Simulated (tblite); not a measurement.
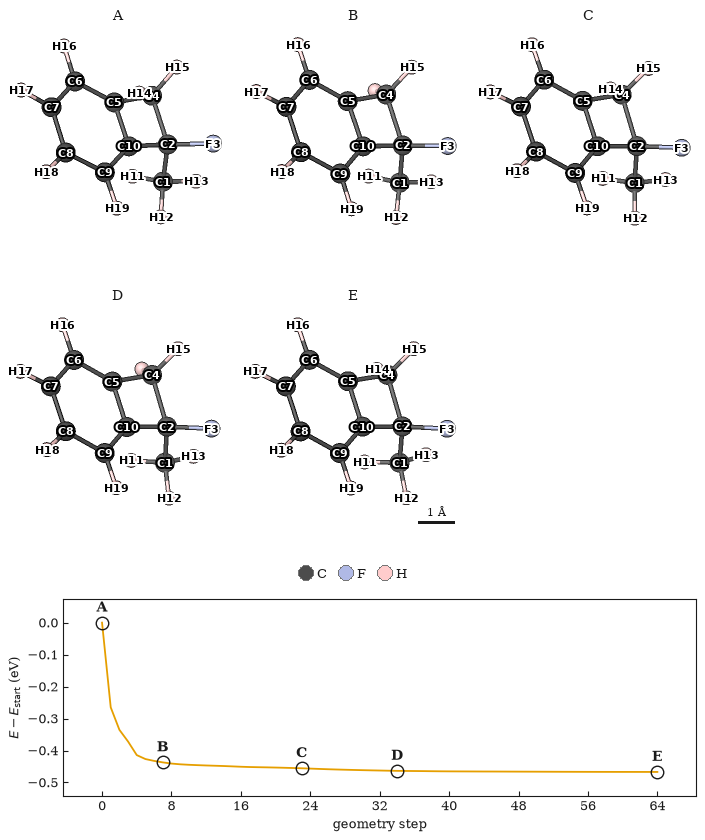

Frames of a relaxation of C9H9F, marked on the history of the run. A ball-and-stick model, seen from a free direction.

Level of theory: GFN2-xTB geometry optimisation, gas phase (tblite 0.8.0). 

Describe the path.

Answer. The atom that moves furthest after the best rigid fit is H12 (0.32 Å). By element the largest moves are H 0.32 Å, F 0.15 Å, C 0.07 Å. Among the contacts that change: C2–C4 1.493 → 1.560 Å, C2–C10 1.454 → 1.515 Å, C5–C10 1.347 → 1.395 Å, C4–C5 1.466 → 1.508 Å. Among the angles between lasting bonds that change: C8–C9–C10 119.7° → 115.3°, C1–C2–C10 112.3° → 116.6°, C2–C1–H11 113.8° → 109.8°. After 64 geometry steps the energy has fallen by 0.467 eV. From step 0 to 7: H14 moves most (0.08 Å), energy −0.437 eV. From step 7 to 23: H12 moves most (0.11 Å), energy −0.018 eV. From step 23 to 34: H13 moves most (0.13 Å), energy −0.008 eV. From step 34 to 64: H11 moves most (0.11 Å), energy −0.003 eV.

```json
{"step": "0", "E − E(0), eV": "0.0000"}
{"step": "1", "E − E(0), eV": "-0.2650"}
{"step": "2", "E − E(0), eV": "-0.3353"}
{"step": "3", "E − E(0), eV": "-0.3720"}
{"step": "4", "E − E(0), eV": "-0.4144"}
{"step": "5", "E − E(0), eV": "-0.4267"}
{"step": "6", "E − E(0), eV": "-0.4326"}
{"step": "7", "E − E(0), eV": "-0.4372"}
{"step": "8", "E − E(0), eV": "-0.4409"}
{"step": "9", "E − E(0), eV": "-0.4432"}
{"step": "10", "E − E(0), eV": "-0.4447"}
{"step": "13", "E − E(0), eV": "-0.4477"}
{"step": "16", "E − E(0), eV": "-0.4508"}
{"step": "19", "E − E(0), eV": "-0.4528"}
{"step": "21", "E − E(0), eV": "-0.4540"}
{"step": "24", "E − E(0), eV": "-0.4566"}
{"step": "27", "E − E(0), eV": "-0.4594"}
{"step": "30", "E − E(0), eV": "-0.4615"}
{"step": "33", "E − E(0), eV": "-0.4632"}
{"step": "36", "E − E(0), eV": "-0.4642"}
{"step": "38", "E − E(0), eV": "-0.4648"}
{"step": "41", "E − E(0), eV": "-0.4654"}
{"step": "44", "E − E(0), eV": "-0.4657"}
{"step": "47", "E − E(0), eV": "-0.4660"}
{"step": "50", "E − E(0), eV": "-0.4663"}
{"step": "53", "E − E(0), eV": "-0.4666"}
{"step": "55", "E − E(0), eV": "-0.4667"}
{"step": "58", "E − E(0), eV": "-0.4669"}
{"step": "61", "E − E(0), eV": "-0.4670"}
{"step": "64", "E − E(0), eV": "-0.4671"}
```

The GFN2-xTB geometry optimisation behind this (19 atoms in its input) took 1.7 s (wall time) on one thread of AMD EPYC, with a peak memory of 0.18 GiB. The host was shared with other jobs.
